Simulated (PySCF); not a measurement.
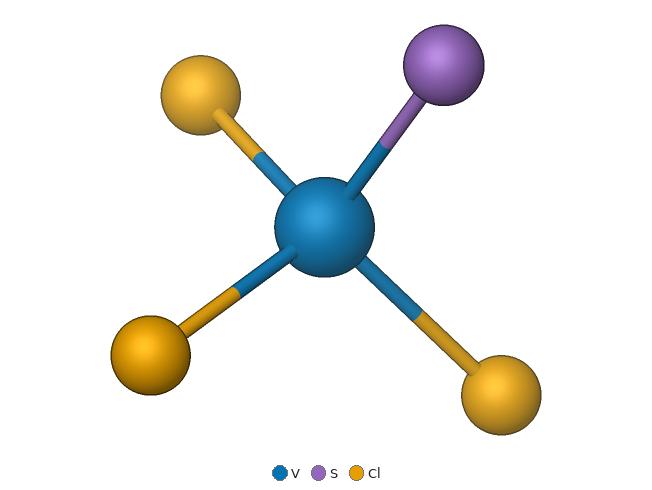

The species is neutral and a spin singlet. The computed structure is the end point of a PBE0/def2-SVP optimisation. Method: RKS-based PBE0, V def2-SVP, S def2-SVP, Cl def2-SVP; non-relativistic; density fitting (PySCF 2.14.0).

Predict the main results.

The species is VSCl₃.
- dipole moment: 0.40 D
- HOMO energy (Kohn–Sham orbital): −8.59 eV
- LUMO energy (Kohn–Sham orbital): −4.20 eV
- HOMO–LUMO gap: 4.39 eV
- mean static polarisability: 76.1 bohr³

The search tried a few shapes and spins; others may lie lower.

The PySCF run behind this (5 atoms in its input) took 28 s of wall time on 4 threads (processor not recorded).
